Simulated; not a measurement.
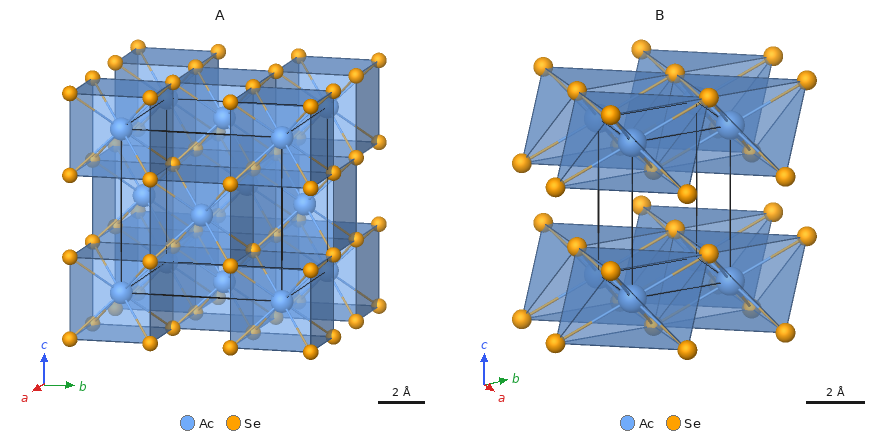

Two structures of AcSe₂, each relaxed to rest (conventional cells in solid outline, small ones repeated, not to one scale). Method: DFT PBE, scalar-relativistic, plane waves, PAW, without spin polarisation.

**Characterise the two forms.**

A: fluorite (CaF₂ type), Fm-3m. B: cadmium iodide (CdI₂, 1T) type, P-3m1.

**A or B: which is lower in energy?**

A is lower, by 180 meV/atom at this level of theory (energies at zero smearing). Volumes: A 33.2, B 35.8 Å³/atom.

One or both may be structure types tried for this composition rather than known phases.

Run times: of two timed runs behind this (PBE single point), the shorter needed 6 s of wall time and the longer 48 s, on 2 threads of Arm Neoverse V2 or Intel Xeon Platinum 8375C (Ice Lake). Shared hosts; development build.
